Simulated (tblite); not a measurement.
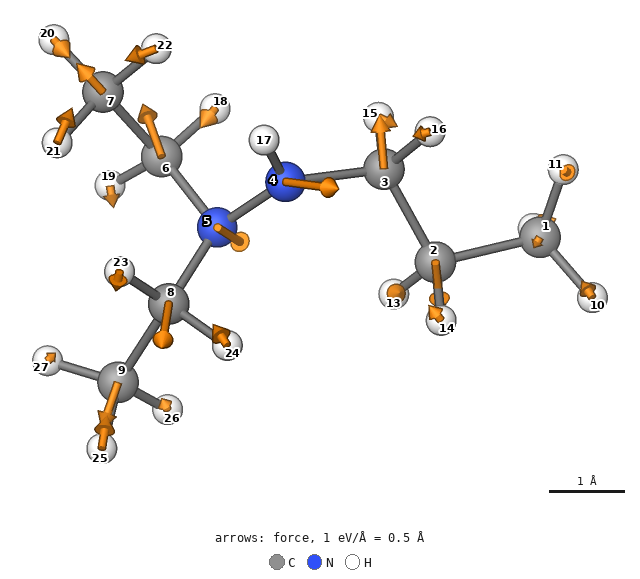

Starting geometry of C7H18N2 with the computed forces as orange arrows. Style: ball-and-stick. Shown face on.

Method: GFN2-xTB geometry optimisation, gas phase (tblite 0.8.0). 

**Is this structure relaxed? If not, where do the atoms go?**

It isn't relaxed: the largest force vector, on an N atom, is 2.41 eV/Å. The final displacements have little in common with the starting forces (cosine between the two patterns 0.21). The energy falls by 88.2 kJ/mol in 107 geometry steps. The largest move after the best rigid fit is that of an H atom, 0.80 Å. Largest moves by element: H 0.80 Å, N 0.27 Å, C 0.23 Å. Among the contacts that change: N–N 1.345 → 1.413 Å, C–N 1.401 → 1.454 Å, C–C 1.493 → 1.527 Å, C–H 1.127 → 1.095 Å. Bond angles that change, for instance: N–C–H 116.7° → 107.4°, N–N–H 120.2° → 112.1°, C–C–H 116.1° → 108.5°. Among other motions, groups turn about C–C by about 35°.

The GFN2-xTB geometry optimisation behind this (27 atoms in its input) took 1 s of wall time on one thread of Intel Xeon Platinum 8488C, with a peak memory of 0.18 GiB. The host was shared with other jobs, which can slow a run.
